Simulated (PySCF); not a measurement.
C₅H₁₀GeO (SMILES COC1=C[CH2][GeH2][CH2]1)

The calculation's input:

```
{"job": {"kind": "uv", "xc": "CAM-B3LYP", "basis": "def2-SVPD", "nstates": 8, "ntriplets": 3}, "charge": 0, "multiplicity": 1}
C      2.688788     0.344068     0.318881
O      1.630954    -0.279017     0.999533
C      0.365900    -0.210046     0.468073
C     -0.632316    -0.802917     1.118854
C     -2.033323    -0.760128     0.587351
Ge    -1.843793     0.285224    -1.080632
C      0.105459     0.519361    -0.822772
H      3.575633     0.157801     0.923566
H      2.843330    -0.080742    -0.678789
H      2.540527     1.425566     0.229215
H     -0.443742    -1.325204     2.043901
H     -2.410235    -1.770727     0.418290
H     -2.703430    -0.292113     1.311156
H     -2.187971    -0.443432    -2.352073
H     -2.593785     1.589757    -1.123867
H      0.694076     0.087292    -1.633484
H      0.396933     1.567288    -0.737114
```

Launched as:

```sh
OMP_NUM_THREADS=1 python probes_run.py task.json out
```

Geometry: GFN2-xTB.

The calculation used CAM-B3LYP/def2-SVPD, SCF density, gas phase (PySCF 2.14.0).

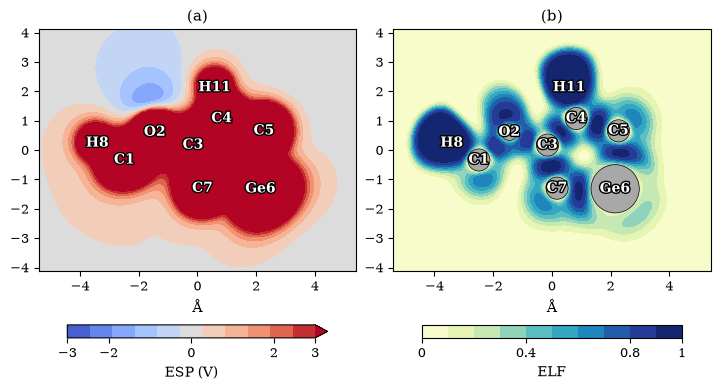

Figure 1. (a) molecular electrostatic potential; (b) ELF on the plane of atoms C1, O2 and C3. Grey discs cover the atomic cores in the ELF map.

Question: Read the bonding off the picture.

Answer:
- The section cuts through C, O, Ge and H sites.
- C–C (1.33 Å): the ELF peaks at about 0.95 between the atoms: a multiple bond.
- C–O (1.37 Å): the ELF peaks at about 0.90 between the atoms; a shared but strongly polarised pair.
- C–Ge (1.98 Å): the ELF peaks at about 0.95 in the valence shell of C, 0.7 Å from its nucleus, and is about 0.75 at the midpoint.
- C–H (1.08 Å): the ELF climbs to about 1 towards the hydrogen, as it does in any bond to H (an ordinary covalent bond to hydrogen).
- C–C (1.50 Å): the ELF peaks at about 0.95 between the atoms, as expected for a covalent bond.
- The ELF also peaks beside O2, away from the bonds: lone-pair regions.
- In this plane, outside the dense part of the molecule, the potential is most negative (−1.8 V) near O2.

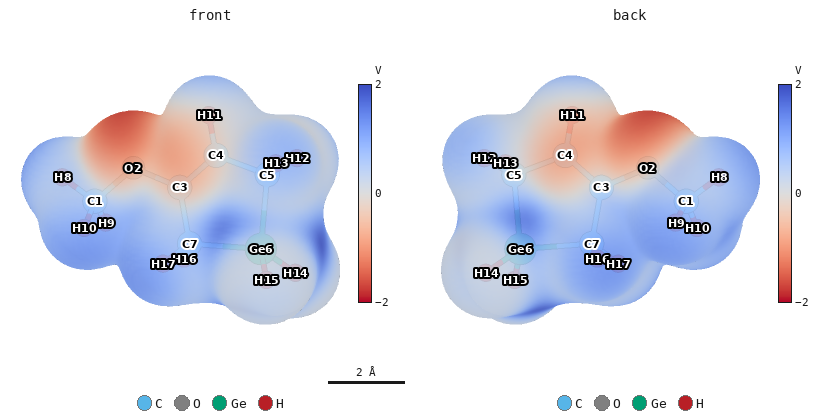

Figure 2. The electrostatic potential painted on the density surface at 0.004 e/bohr³, seen from the front and from behind; the colour scale runs from red (negative) to blue (positive).

Question: Where is the surface potential most negative and most positive?

Answer: The most negative region (about −1.6 V) lies over O2, the most positive (about +1.7 V) over Ge6. O2 is a likely acceptor of a hydrogen bond.

Question: What dipole moment does the calculation give?

Answer: Its dipole moment is 1.43 D.

Cost: the TDDFT CAM-B3LYP/def2-SVPD run behind this (17 atoms in its input) took 63 s on one thread of Intel Xeon 6975P-C, with a peak memory of 1.2 GiB. The host was shared with other jobs.
